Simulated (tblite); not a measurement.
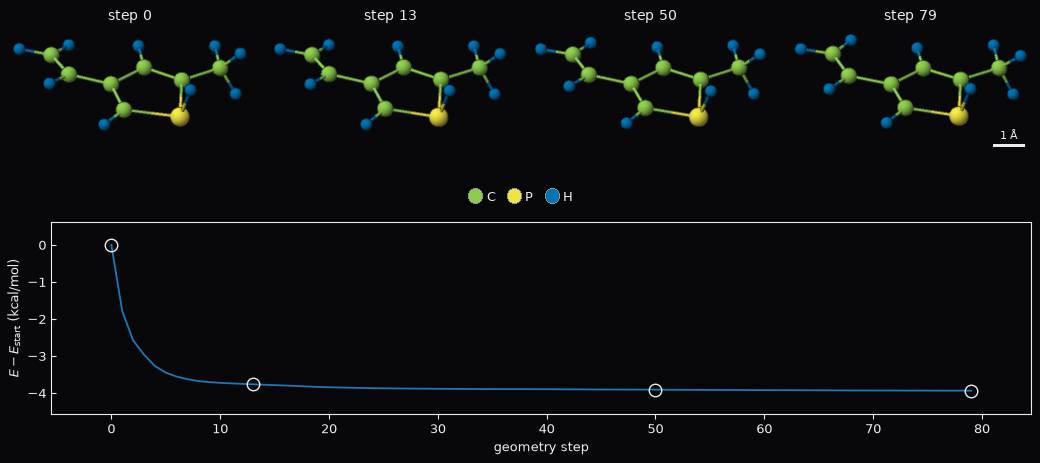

Frames of a relaxation of C7H9P, marked on the history of the run. A ball-and-stick model, seen from a free direction.

The calculation used GFN2-xTB geometry optimisation, gas phase in tblite 0.8.0. 

What happens along the run?

The energy falls by 3.93 kcal/mol in 79 geometry steps. The largest move after the best rigid fit is that of an H atom, 0.22 Å. Largest moves by element: H 0.22 Å, C 0.10 Å, P 0.04 Å. Some distances before and after: C–P 1.872 → 1.797 Å, C–P 1.853 → 1.823 Å, C–C 1.356 → 1.329 Å, H–P 1.420 → 1.398 Å. Bond angles that change, for instance: C–C–C 119.8° → 122.8°, C–C–H 117.4° → 114.6°, C–C–C 127.2° → 124.5°. The run took 0.42 s on 1 thread of AMD EPYC 9R14, with other jobs on the host. From step 0 to 13: an H atom moves most (0.07 Å), energy −3.76 kcal/mol. From step 13 to 50: an H atom moves most (0.11 Å), energy −0.14 kcal/mol. From step 50 to 79: H atoms move most (0.11 Å), energy −0.03 kcal/mol.

| step | E − E(0), kcal/mol |
| --- | --- |
| 0 | 0.00 |
| 1 | -1.78 |
| 2 | -2.57 |
| 3 | -2.96 |
| 4 | -3.27 |
| 5 | -3.44 |
| 6 | -3.55 |
| 7 | -3.62 |
| 8 | -3.67 |
| 9 | -3.70 |
| 10 | -3.72 |
| 14 | -3.77 |
| 17 | -3.81 |
| 21 | -3.85 |
| 25 | -3.87 |
| 28 | -3.88 |
| 32 | -3.89 |
| 35 | -3.89 |
| 39 | -3.89 |
| 43 | -3.90 |
| 46 | -3.90 |
| 50 | -3.90 |
| 54 | -3.91 |
| 57 | -3.91 |
| 61 | -3.92 |
| 64 | -3.92 |
| 68 | -3.93 |
| 72 | -3.93 |
| 75 | -3.93 |
| 79 | -3.93 |
